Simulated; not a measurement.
# Short-range order in amorphous germanium

Amorphous germanium at 5.01 g/cm³. 65 atoms were held at 3500 K as a melt, then quenched to 700 K at 5 K/ps, with Tersoff's potential (1989), and the energy was minimised. g(r) compares the number of pairs at each distance with that of a uniform spread of atoms; distances are smeared by 0.07 Å.

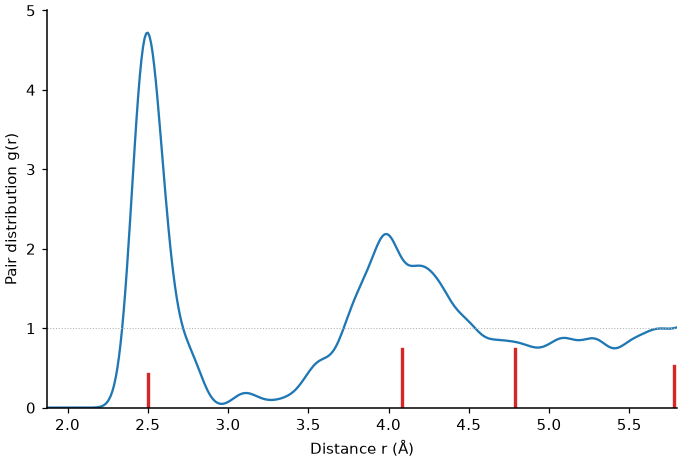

The Ge–Ge bonds average 2.54 Å, with a spread of 0.10 Å. Any cutoff between 2.82 and 3.08 Å counts the same neighbours: 4.15 for each Ge atom on average. Bars mark the neighbour shells that the diamond structure has at this density, taller where they hold more atoms. The second peak, at 4.0 Å, stands near the second shell but is broad; the third shell, at 4.8 Å, has no peak of its own. Beyond 5.8 Å, half the width of the box, the cell's own copies would show.

Values given without a source come from calculations.

Measured cost: 32 s on 4 threads of Arm Neoverse V1, shared host (SCF, PBE, Ge, 65 atoms, k-mesh 1×1×1, cutoff 420 eV).
